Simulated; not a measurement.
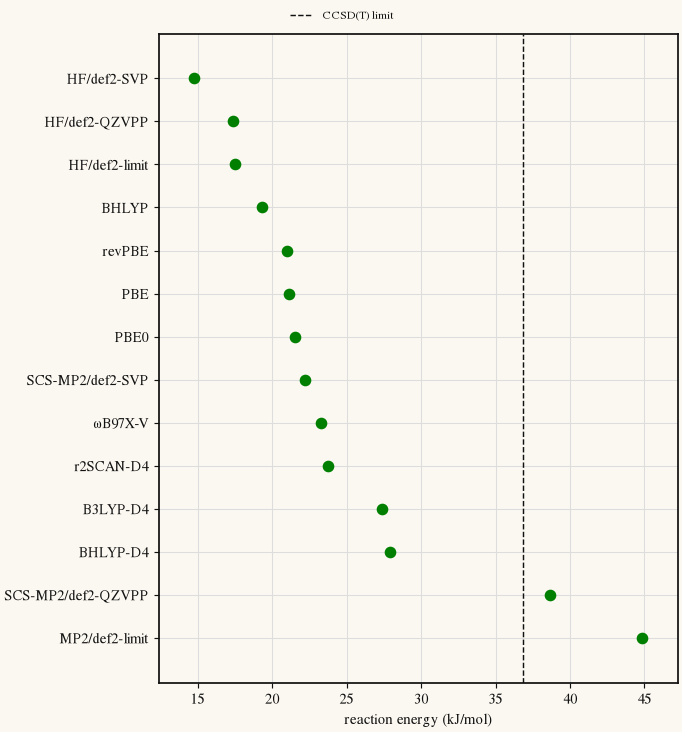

Electronic reaction energy of C₃H₅ClTe (ClC1([TeH])CC1) + HCl (Cl) → C₃H₄Cl₂ (ClC1(Cl)CC1) + H₂Te ([TeH2]) (SMILES in brackets) at several levels (functionals in def2-TZVPP unless a basis is named), isolated molecules at PBE0-D4 triple-zeta geometries, minima by their frequencies, no zero-point or thermal terms. The line is frozen-core CCSD(T) at the basis limit (MP2 extrapolated from triple and quadruple zeta, plus CCSD(T) less MP2 in a smaller set). No dispersion term is added to BHLYP, revPBE, PBE and PBE0. The distance of HF/def2-SVP, SCS-MP2/def2-SVP and SCS-MP2/def2-QZVPP to the limit includes basis error. Core potentials past Kr.

What range do the values span, the line included?

From 14.8 kJ/mol (HF/def2-SVP) to 44.9 kJ/mol (MP2/def2-limit).

What do zero-point energy and temperature add?

Zero-point change −1.6 kJ/mol; at 298.15 K and 1 bar the CCSD(T) limit plus thermal terms gives an enthalpy of reaction of 33.5 and a free energy of 33.1 kJ/mol (harmonic PBE0-D4 modes, ideal gas).

Caveats: outer-core shells are correlated without core-valence functions, which makes the correlated values less sure; spin-orbit coupling is left out, and with Te it can shift these values.
